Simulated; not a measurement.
Single-point calculation, with input and output: In

- system: In (I4/mmm, 1 atom in the cell)
- method: DFT r2SCAN, spin-orbit coupling, plane waves, PAW

It belongs to a series of runs on one base structure; here: volume × 1.05, atoms carried along. Figures and captions count atoms from 1; the log counts them from 0 in places.

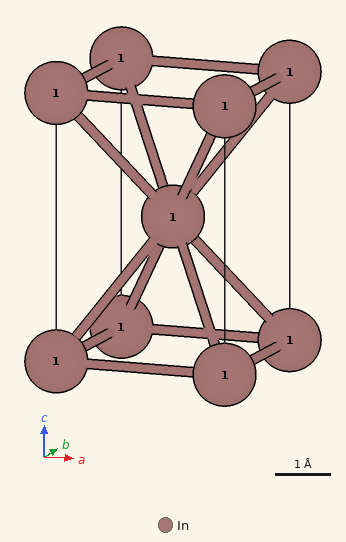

Figure 1. The structure (ball-and-stick view of the cell 2 times as large as that of the calculation, set on its symmetry axes, seen slightly off an axis; atoms are numbered from 1 in the order of the input). An atom can appear more than once, as a periodic image. Near neighbours in the periodic cell (some may lie outside the picture): In has 12 In at 3.31 to 3.43 Å.

## Summary

| quantity | value |
| --- | --- |
| outcome | converged |
| space group (tolerance 0.01 Å) | I4/mmm (139) |
| electrons treated | 13 |
| free energy | −5602.1823 eV |
| Fermi energy | 9.628 eV |
| gap on the k-point mesh | none (metallic) |
| net moment of the cell | 0.00 μB |
| integrated absolute moment | 0.00 μB |
| pressure | −1.91 GPa |
| largest force (length of the vector) | under 0.001 eV/Å |
| hardware | 4 threads of Intel Xeon @ 2.50GHz (Skylake/Cascade Lake), 189 GiB of memory available, shared host |
| wall time | 13 s (CPU time 43 s) |
| peak memory | 0.58 GiB |

## The input
```yaml
crystal:
  lattice:
    - [-1.6528134453, 1.6528134453, 2.5135997852]
    - [1.6528134453, -1.6528134453, 2.5135997852]
    - [1.6528134453, 1.6528134453, -2.5135997852]
  atoms:
    - { symbol: In, position: [0.0, 0.0, 0.0] }
basis:
  ecutwfc: 500
  ecutrho_ratio: 4
kpoints:
  mp_grid: { grid: [8, 8, 8] }
hamiltonian:
  xc: r2scan
scf:
  occupations: { method: gaussian, width: 0.05 }
output:
  forces: true
  stress: true
  eigenvalues: true
  populations: true
  topological_invariants: true
magnetization:
  noncollinear: true
  spin_orbit: true
```

Run as:
```bash
dft run input.yaml --threads 4 --pin off --max-ram 9216MiB --backend cpu --events-out ev --progress --plain --runs-dir out
```

## Output
```
Engine: dft, x86_64-unknown-linux-gnu
Pseudopotentials: kind: paw_fr
Pseudopotential: In, paw_fr, valence charge 13, recommended cutoff 500 eV (meta_gga), In.paw#standard-fr
Functional definition: r2SCAN
  parameter k0 = 0.174
  parameter k1 = 0.065
  parameter a1 = 4.9479
  exchange = r2scan_x(k0 = k0, k1 = k1, a1 = a1)
  correlation = r2scan_c
non-collinear run that drives no moment, with spin-orbit: no starting moment large enough to seed its density (crystal.atoms[].spin), no starting occupations that ask for one, no magnetisation constraint and no magnetic field, so the semilocal B_xc is pinned to zero
Crystal: 1 atoms, lattice volume = 27.467 Å³
Basis set: ecut = 500 eV, 717 PW (Γ), exchange–correlation on 108×108×108 points (64 copies of the dense FFT grid, shifted against one another)
Bands: 22, of which v1, the nominal top of the filled ones, is band 13 counted from 1 (12 counted from 0)
Symmetry: 16 space group operations + 16 with time reversal
Magnetic group: BNS 139.532 (UNI 1192), of the structure as read, at distance tolerance 3.0e-5 Å
k-points: 59 of 512
Projection manifold: j_resolved (fully-relativistic pseudo-atomic orbitals)
Non-local potential: In, projectors of the file, l = 0: 2, l = 1: 4, l = 2: 4, l = 3: 4
PAW form: soft (Blöchl's): semilocal exchange-correlation on the pseudo side does not see the compensation charge
PAW frozen core: In, regenerated for the run's functional (the file was generated under x = pbe(κ = 0.804, μ = 0.2195149727645171), c = pbe(β = 0.06672455060314922))
PAW one-centre angular grid: In, 590 points (default); XC on 281 of its mesh's 2783 points in the sphere
Initial density: superposition of atomic densities (chi_scale 0.1, normalization cell)
Initial wavefunctions: pseudopotential atomic-orbital guess
Functional: x = r2scan, c = r2scan; τ floored in thin density (d = 2e-4 eV/Å³)
iter 1 solved again at ethr=3.11e-4 eV; its pass at ethr=3.10e-3 eV (dr2=4.05e-2 eV) is discarded
SCF iter   1: F=—  HF=-5602.162718 eV  |F-HF|=—  |Δ(HF+E_count)|=         —  Δρ=1.30e-2  dr2=4.60e-2  dr2_τ=2.31e-4  dr2_m=0.00e0 (ungated)  ethr=3.11e-4  |M|=0.00e0 ∫|m|=0.00e0 μB  |m|>n=0.0e0 m-floor=0.0e0 τ_xc=0.0e0  β_m=0.30  ⟨swp⟩=1.6  Hψ=5351  notcnv=0
eigensolver tolerance schedule calibrated: the retry pair's looser diagonalisation under-reported the residual by θ = 0.12 (0.12/decade); ethr = c·dr2/N_el runs at the constant in force after the calibration composes with the one it found (an armed cap, an earlier calibration), c = 6.9e-2
preconditioner: auto → none  [metal: Δε(μ)=0.023 eV  Ē_g=20.130 eV  σ=0.050 eV  W_gap=0.26  n_scr=8 (ndim 8)  ℏωp=25.5 eV  f_vac=0.000  D(μ)=0.93/eV (n_scr^D=8)  sad-step TF]
SCF iter   2: F=—  HF=-5602.166946 eV  |F-HF|=—  |Δ(HF+E_count)|=   4.23e-3  Δρ=1.08e-2  dr2=2.86e-2  dr2_τ=1.03e-4  dr2_m=0.00e0 (ungated)  ethr=2.43e-4  |M|=0.00e0 ∫|m|=0.00e0 μB  |m|>n=0.0e0 m-floor=0.0e0 τ_xc=0.0e0  β_m=0.65  ⟨swp⟩=2.1  Hψ=921  notcnv=0
SCF iter   3: F=—  HF=-5602.180870 eV  |F-HF|=—  |Δ(HF+E_count)|=   1.39e-2  Δρ=2.08e-3  dr2=1.36e-3  dr2_τ=9.96e-6  dr2_m=0.00e0 (ungated)  ethr=1.51e-4  |M|=0.00e0 ∫|m|=0.00e0 μB  |m|>n=0.0e0 m-floor=0.0e0 τ_xc=0.0e0  β_m=0.72  ⟨swp⟩=2.6  Hψ=1334  notcnv=0  defer=66
SCF iter   4: F=—  HF=-5602.182204 eV  |F-HF|=—  |Δ(HF+E_count)|=   1.33e-3  Δρ=4.96e-4  dr2=5.18e-5  dr2_τ=3.26e-7  dr2_m=0.00e0 (ungated)  ethr=7.19e-6  |M|=0.00e0 ∫|m|=0.00e0 μB  |m|>n=0.0e0 m-floor=0.0e0 τ_xc=0.0e0  β_m=0.85  ⟨swp⟩=2.0  Hψ=1224  notcnv=0  defer=72
SCF iter   5: F=—  HF=-5602.182336 eV  |F-HF|=—  |Δ(HF+E_count)|=   1.32e-4  Δρ=9.89e-5  dr2=2.09e-6  dr2_τ=1.74e-8  dr2_m=0.00e0 (ungated)  ethr=2.73e-7  |M|=0.00e0 ∫|m|=0.00e0 μB  |m|>n=0.0e0 m-floor=0.0e0 τ_xc=0.0e0  β_m=0.85  ⟨swp⟩=2.0  Hψ=998  notcnv=0  defer=72
SCF iter   6: F=—  HF=-5602.182336 eV  |F-HF|=—  |Δ(HF+E_count)|=   9.26e-7  Δρ=2.27e-5  dr2=1.40e-7  dr2_τ=3.80e-10  dr2_m=0.00e0 (ungated)  ethr=1.10e-8  |M|=0.00e0 ∫|m|=0.00e0 μB  |m|>n=0.0e0 m-floor=0.0e0 τ_xc=0.0e0  β_m=0.86  ⟨swp⟩=2.0  Hψ=996  notcnv=0  defer=72
SCF iter   7: F=-5602.182337 eV  HF=-5602.182337 eV  |F-HF|=4.71e-9  |Δ(HF+E_count)|=   3.20e-7  Δρ=3.21e-6  dr2=3.20e-9  dr2_τ=8.33e-12  dr2_m=0.00e0 (ungated)  ethr=5.28e-10  |M|=0.00e0 ∫|m|=0.00e0 μB  |m|>n=0.0e0 m-floor=0.0e0 τ_xc=0.0e0  ⟨swp⟩=7.6  Hψ=3098  notcnv=0
Converged-ψ floor refinement (derivative, response, wavefunction or occupation consumer): ⟨swp⟩=6.3  Hψ=7198  notcnv=0
SCF 1 converged in 7 iterations: F = -5602.182337 eV  dr2 = 3.20e-9
  greatest PAW one-centre occupation: 0.981 electrons in one spin orbital (limit 2), on the In atom at site 0 (counted from 0), in its partial waves of l = 2
SCF converged after 7 iterations
Magnetization: |M| = 0.0000 μB,  M = (+0.0000, +0.0000, +0.0000) μB
Absolute magnetization: 0.0000 μB (∫|m|)
  site 0: m = (+0.0000, +0.0000, +0.0000) μB, |m| = 0.0000 μB  (R = 1.36 Å)
Free energy (F): -5602.182337 eV
Harris-Foulkes:  -5602.182337 eV  (|F-HF|=4.71e-9)
Internal energy: -5602.181689 eV  (E = F + TS)
E sigma→0 (E₀):  -5602.182013 eV
Entropy (-TS):   -0.000647 eV (-0.647 meV/atom)
Fermi energy:    9.628167 eV
--- Per-component energies (eV) ---
  E_band       = -38.914462
  E_kinetic    = 240.742248
  E_local      = -1106.562401  (includes V_loc(G=0)·N_el)
  E_nonlocal   = 366.595153
  E_hartree    = 434.027028
  E_xc         = -201.306271
  E_vxc        = -107.286286  (∫ρ·V_xc dr)
  E_paw        = -4172.004100  (= ΣΔE_a)
  E_vpaw       = -308.109974  (= ΣTr[D̂ρ^β])
  E_aug_tail   = 0.000008  (compensation charges beyond the density's cutoff)
  E_vtau       = 7.652343  (kinetic-family band-sum trace: ∫τ·v_τ [+ j·A + Jᵃ·Aᵃ] dr)
  E_ewald      = -1164.647578
  E_core_change = 0.974225  (= ΣΔE_core)
  E_smearing   = -0.000647  (= −TS)
  E_closure    = 0.000000  (closes the sum)
  Σ components = -5602.182337   (vs F -5602.182337, Δ=0.00e0)
--- Forces (eV/Å), atoms counted from 1 ---
  atom   1  In     0.00000000     0.00000000    -0.00000000
  max |Σ_I F_I| component: 2.52e-29 eV/Å
--- Stress (GPa, compression-positive) ---
       -3.365719       0.000000       0.000000
        0.000000      -3.365719      -0.000000
        0.000000       0.000000       1.000594
  P = ⅓ Tr σ = -1.9103 GPa (-19.103 kbar)
--- Band table (eV; the first three rows and the last of 59) ---
  k-point 0: bands = ["-6.1520", "-6.1520", "-6.1370", "-6.1370", "-5.3484", "-5.3484", "-5.2647", "-5.2647", "-5.2140", "-5.2140", "-0.1472", "-0.1472", "19.6588", "19.6588", "20.5079", "20.5079", "20.6524", "20.6524", "21.5885", "21.5885", "23.5971", "23.5971"]
  k-point 1: bands = ["-6.1368", "-6.1368", "-6.1246", "-6.1246", "-5.3277", "-5.3277", "-5.2488", "-5.2488", "-5.2236", "-5.2236", "0.3390", "0.3390", "17.7928", "17.7928", "18.4130", "18.4130", "18.9186", "18.9186", "19.9346", "19.9346", "23.8631", "23.8631"]
  k-point 2: bands = ["-6.1360", "-6.1360", "-6.0887", "-6.0887", "-5.2989", "-5.2989", "-5.2466", "-5.2466", "-5.1637", "-5.1637", "1.8139", "1.8139", "15.2610", "15.2610", "15.8764", "15.8764", "16.1991", "16.1991", "18.2672", "18.2672", "19.2013", "19.2013"]
  k-point 58: bands = ["-6.1866", "-6.1866", "-6.1013", "-6.1013", "-5.2808", "-5.2808", "-5.2256", "-5.2256", "-5.0148", "-5.0148", "6.5336", "6.5336", "6.8282", "6.8282", "14.1786", "14.1786", "14.5600", "14.5600", "17.7591", "17.7591", "18.1085", "18.1085"]
--- Löwdin populations: 1 site ---
  site symbol       q [e]
     0     In     12.9804
  spilling = 0.001505 (of n_electrons = 13.000000)
--- Topological invariants of the lowest 13 bands, as many as the electrons (of this functional, at the state reached) ---
  no Z2 indices: the filled and the empty bands touch
  bands 13 and 14 are not found separated in these cells of the mesh, within one of each symmetry-equivalent set of those that the search began with, neighbours on one line: 144
    smallest gap kept 0 eV, known to 2.5e-4 eV, at k = (0.3750, 0.5000, 0.3750) in reciprocal vectors, cells: 144
  smallest direct gap kept (no minimum is searched for): 0 eV, known to 2.5e-4 eV, at k = (0.0000, 0.0000, 0.0000) in reciprocal vectors
  plane       ν
  k1 = 0      –   in a cell that reaches it, or an image of one, bands 13 and 14 touch: smallest gap kept 0 eV, known to 2.5e-4 eV, at k = (0.0000, 0.0000, 0.0000) in reciprocal vectors
  k1 = 1/2    –   in a cell that reaches it, or an image of one, bands 13 and 14 touch: smallest gap kept 0 eV, known to 2.5e-4 eV, at k = (0.0000, 0.5000, 0.0000) in reciprocal vectors
  k2 = 0      –   in a cell that reaches it, or an image of one, bands 13 and 14 touch: smallest gap kept 0 eV, known to 2.5e-4 eV, at k = (0.0000, 0.0000, 0.0000) in reciprocal vectors
  k2 = 1/2    –   in a cell that reaches it, or an image of one, bands 13 and 14 touch: smallest gap kept 0 eV, known to 2.5e-4 eV, at k = (0.0000, 0.5000, 0.0000) in reciprocal vectors
  k3 = 0      –   in a cell that reaches it, or an image of one, bands 13 and 14 touch: smallest gap kept 0 eV, known to 2.5e-4 eV, at k = (0.0000, 0.0000, 0.0000) in reciprocal vectors
  k3 = 1/2    –   in a cell that reaches it, or an image of one, bands 13 and 14 touch: smallest gap kept 0 eV, known to 2.5e-4 eV, at k = (0.0000, 0.0000, 0.5000) in reciprocal vectors
```

## File populations.tsv
```
# site	symbol	l	j	q
# orbitals = lowdin
# n_electrons = 13.000000
# spilling = 0.001505
0	In	0_5S	0.5	1.322571
0	In	1_5P	0.5	0.584543
0	In	1_5P	1.5	1.086681
0	In	2_4D	1.5	3.994880
0	In	2_4D	2.5	5.991756
```

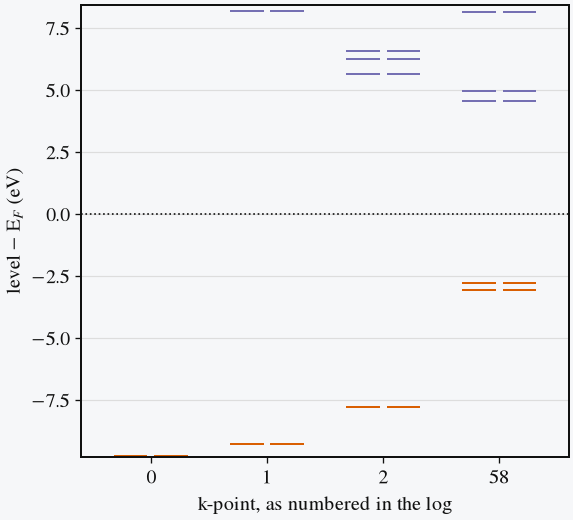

Figure 2. Kohn–Sham levels near the Fermi level (dotted) at the few k-points that the log prints; levels within 0.02 eV of each other stand side by side. The system is metallic on the full mesh.
